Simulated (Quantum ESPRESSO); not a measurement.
# Band structures of WO₂ and WS₂

WO₂ and WS₂ in single layers of one structure, both from a PBE calculation by Quantum ESPRESSO. They differ in one element alone, O and S, which stand in one column of the periodic table. Each panel has its zero at its own valence-band top.

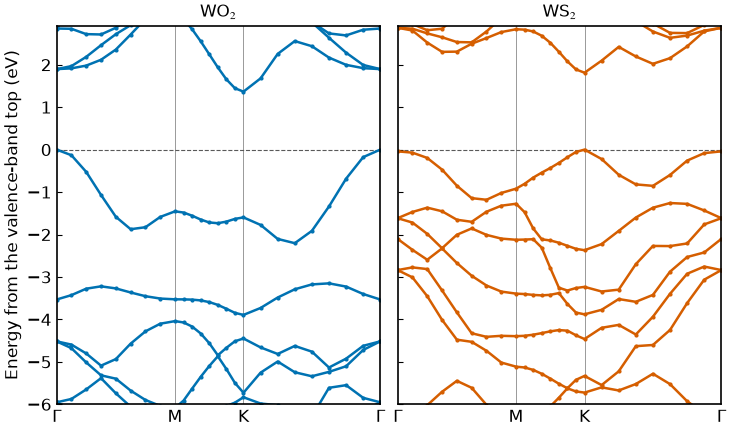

| compound | a (Å) | gap on the path (eV) | kind | valence top | conduction bottom |
| --- | --- | --- | --- | --- | --- |
| WO₂ | 2.83 | 1.37 | indirect | Γ | K |
| WS₂ | 3.19 | 1.81 | direct | K | K |

From WO₂ to WS₂ the gap rises, from 1.37 to 1.81 eV. WO₂ is indirect and WS₂ is direct. Spin–orbit coupling is left out, which matters most for the heaviest of them.

Measured cost of this study's runs, whether or not they are used above (Quantum ESPRESSO's pw.x, PBE, 3 atoms), on shared hosts:

| run | formula | k-mesh | cutoff | hardware | wall time |
| --- | --- | --- | --- | --- | --- |
| SCF | WO2 | 12×12×1 | 72 Ry | 4 MPI ranks of Arm Neoverse V2 | 11 s |
| bands at fixed density | WO2 | – | 72 Ry | 4 MPI ranks of Arm Neoverse V2 | 5 s |
| SCF | WS2 | 12×12×1 | 62 Ry | 8 MPI ranks of Arm Neoverse V2 | 9.5 s |
| bands at fixed density | WS2 | – | 62 Ry | 8 MPI ranks of Arm Neoverse V2 | 3.6 s |

Each time is that of one step. Some steps read the files of earlier runs, which need not all be listed here.

[This study's Quantum ESPRESSO runs used version 7.5.]
